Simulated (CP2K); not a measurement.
# GFN2-xTB run of H3O+ (SMILES [OH3+])

Aim: the energy change on altering one bond length of H3O+ at GFN2-xTB, from 2 runs. 

The results are computed with CP2K 2026.2.

5 further runs of the same task are left out: 1 that didn't finish, 4 set aside as unsound or not needed.

## 1. The molecule

The species is H3O+ (4 atoms), meant as a singlet with charge +1. SMILES: `[OH3+]`. The coordinates come from a PBE0-D4/def2-TZVP relaxation.

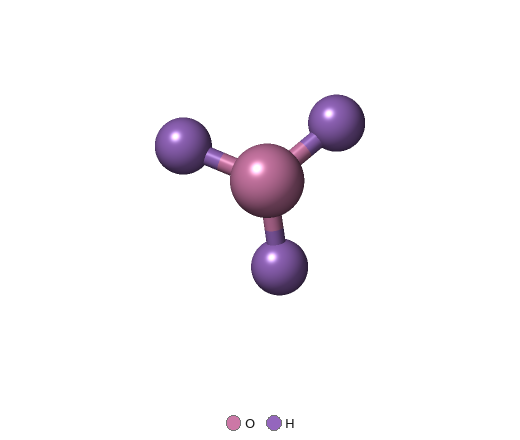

The structure, seen from a chosen angle (oxygen pink, hydrogen purple).

## 2. The energy at GFN2-xTB

File run.inp:

```
&GLOBAL
  PROJECT_NAME run
  RUN_TYPE ENERGY
  PRINT_LEVEL MEDIUM
&END GLOBAL

&FORCE_EVAL
  METHOD QS
  &DFT
    CHARGE 1
    MULTIPLICITY 1
    &QS
      METHOD XTB
      EPS_DEFAULT 1.0E-10
      &XTB
        GFN_TYPE TBLITE
        &TBLITE
          METHOD GFN2
        &END TBLITE
        CHECK_ATOMIC_CHARGES F
      &END XTB
    &END QS
    &POISSON
      PERIODIC NONE
      POISSON_SOLVER ANALYTIC
    &END POISSON
    &SCF
      SCF_GUESS ATOMIC
      EPS_SCF 1.0E-07
      MAX_SCF 150
      ADDED_MOS 2
      &DIAGONALIZATION
        ALGORITHM STANDARD
      &END DIAGONALIZATION
      &MIXING
        METHOD DIRECT_P_MIXING
        ALPHA 0.4
      &END MIXING
      &SMEAR ON
        METHOD FERMI_DIRAC
        ELECTRONIC_TEMPERATURE [K] 300
      &END SMEAR
    &END SCF
    &PRINT
      &MOMENTS
        PERIODIC F
        REFERENCE COM
        MAX_MOMENT 1
      &END MOMENTS
      &MO ON
        ENERGIES T
        OCCUPATION_NUMBERS T
        NDIGITS 6
        &EACH
          QS_SCF 0
        &END EACH
        ADD_LAST NUMERIC
      &END MO
      &HIRSHFELD OFF
      &END HIRSHFELD
    &END PRINT
  &END DFT
  &SUBSYS
    &CELL
      ABC [angstrom] 10.6 11.4 11.6
      PERIODIC NONE
    &END CELL
    &COORD
      O      0.181970    -0.056700    -0.052760
      H      0.219060     0.918440     0.015140
      H     -0.408890    -0.368290    -0.767380
      H      0.007860    -0.493450     0.805020
    &END COORD
    &TOPOLOGY
      &CENTER_COORDINATES
      &END CENTER_COORDINATES
    &END TOPOLOGY
  &END SUBSYS
&END FORCE_EVAL
```

Run with:

```bash
$ OMP_NUM_THREADS=1 cp2k.psmp run.inp > run.out
```

The program printed:

```text
CP2K| version string:                                       CP2K version 2026.2
[...]
 GLOBAL| Method name                                                        CP2K
[...]
 GLOBAL| Run type                                                         ENERGY
[...]
                             - Atoms:                                          4
[...]
                             - Spherical basis functions:                      7
[...]
 Number of electrons:                                                          8
[...]
  *** SCF run converged in     8 steps ***
[...]
  Fermi energy:                                                -0.36671393370136
[...]
 TB_DIPOLE| Moment [Debye]         -1.34889276       0.42035031       0.39108662
 TB_DIPOLE| Derivative [a.u.]       0.00000000       0.00000000       0.00000000
[...]
 ENERGY| Total FORCE_EVAL ( QS ) energy [hartree]             -5.088084936598422
[...]
```

Run time: 0.24 s. Hardware: 1 thread of Arm Neoverse V1, shared host.

## 3. The distorted shape at the same level

File gas.inp:

```
&GLOBAL
    PROJECT gas
    RUN_TYPE ENERGY
    PRINT_LEVEL MEDIUM
&END GLOBAL

&FORCE_EVAL
    METHOD QUICKSTEP
    &DFT
        CHARGE 1
        MULTIPLICITY 1
        &QS
            METHOD XTB
            EPS_DEFAULT 1.0E-10
            &XTB
                GFN_TYPE TBLITE
                &TBLITE
                    METHOD GFN2
                &END TBLITE
                CHECK_ATOMIC_CHARGES F
            &END XTB
        &END QS
        &POISSON
            PERIODIC NONE
            POISSON_SOLVER ANALYTIC
        &END POISSON
        &SCF
            SCF_GUESS ATOMIC
            EPS_SCF 1.0E-07
            MAX_SCF 150
            ADDED_MOS 2
            &DIAGONALIZATION
                ALGORITHM STANDARD
            &END DIAGONALIZATION
            &MIXING
                METHOD DIRECT_P_MIXING
                ALPHA 0.4
            &END MIXING
            &SMEAR ON
                METHOD FERMI_DIRAC
                ELECTRONIC_TEMPERATURE [K] 300
            &END SMEAR
        &END SCF
        &PRINT
            &MOMENTS
                PERIODIC F
                REFERENCE COM
                MAX_MOMENT 1
            &END MOMENTS
            &MO ON
                ENERGIES T
                OCCUPATION_NUMBERS T
                NDIGITS 6
                &EACH
                    QS_SCF 0
                &END EACH
                ADD_LAST NUMERIC
            &END MO
            &HIRSHFELD OFF
            &END HIRSHFELD
        &END PRINT
    &END DFT
    &SUBSYS
        &CELL
            ABC [angstrom] 10.7 11.4 11.7
            PERIODIC NONE
        &END CELL
        &COORD
            O      0.270577    -0.009973     0.054407
            H      0.307667     0.965167     0.122307
            H     -0.408890    -0.368290    -0.767380
            H      0.096467    -0.446723     0.912187
        &END COORD
        &TOPOLOGY
            &CENTER_COORDINATES
            &END CENTER_COORDINATES
        &END TOPOLOGY
    &END SUBSYS
&END FORCE_EVAL
```

Run with:

```bash
$ OMP_NUM_THREADS=1 cp2k.psmp -i gas.inp -o gas.out
```

The program printed:

```text
CP2K| version string:                                       CP2K version 2026.2
[...]
 GLOBAL| Method name                                                        CP2K
[...]
 GLOBAL| Run type                                                         ENERGY
[...]
                             - Atoms:                                          4
[...]
                             - Spherical basis functions:                      7
[...]
 Number of electrons:                                                          8
[...]
  *** SCF run converged in     9 steps ***
[...]
  Fermi energy:                                                -0.44887954211204
[...]
 TB_DIPOLE| Moment [Debye]         -1.58207593       0.27601318       0.07086374
 TB_DIPOLE| Derivative [a.u.]       0.00000000       0.00000000       0.00000000
[...]
 ENERGY| Total FORCE_EVAL ( QS ) energy [hartree]             -5.078137443871356
[...]
```

Run time: 0.26 s. Hardware: 1 thread of Arm Neoverse V1, shared host.

## 4. Outcome

Level: GFN2-xTB.

```
                                                         quantity         value
                                        first shape: total energy   -5.08808 Eh
                                         first shape: HOMO energy     -22.93 eV
                                         first shape: LUMO energy      -9.06 eV
                                       first shape: HOMO–LUMO gap      13.87 eV
                                   first shape: dispersion energy  -0.39 kJ/mol
                                    distorted shape: total energy   -5.07814 Eh
                                     distorted shape: HOMO energy     -22.53 eV
                                     distorted shape: LUMO energy     -11.30 eV
                                   distorted shape: HOMO–LUMO gap      11.23 eV
                               distorted shape: dispersion energy  -0.39 kJ/mol
energy change with the O1–H3 bond stretched from 0.978 to 1.125 Å      0.271 eV
```

In words: With the O1–H3 bond stretched from 0.978 to 1.125 Å the energy rises by 0.27 eV (6.2 kcal/mol). The first shape isn't relaxed at this level, so the change isn't measured from a minimum.
